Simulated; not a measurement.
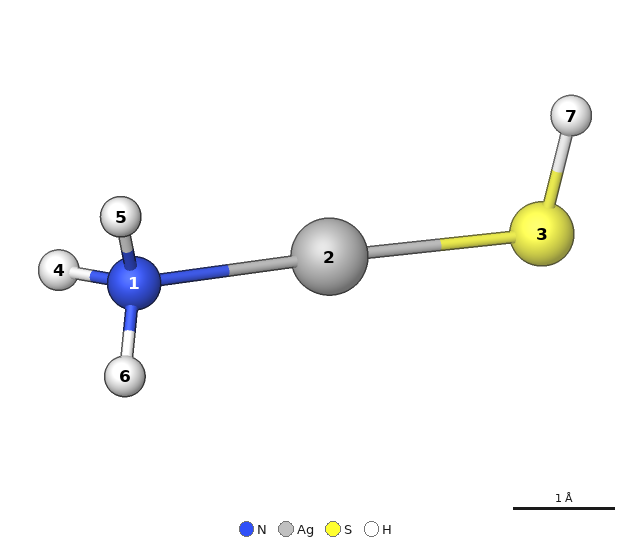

(Drawn from a calculation with the program.)

The view is orthographic, and the bar gives the scale. Charge 0, singlet. Geometry: moved along internal coordinates away from the minimum.

Give an XYZ file in the frame of the picture: x to the right, y up, z towards the viewer, origin at the mean of the atomic positions.

```xyz
7
AgH4NS
N   -1.34  -0.33   0.56
Ag   0.61  -0.06  -0.38
S    2.73   0.17  -1.45
H   -2.10  -0.20  -0.11
H   -1.48   0.34   1.31
H   -1.44  -1.26   0.95
H    3.02   1.35  -0.88
```

Time and hardware: the run behind this (7 atoms in its input) needed 1.6 s of wall time on 4 threads (processor not recorded). The program was a development build.
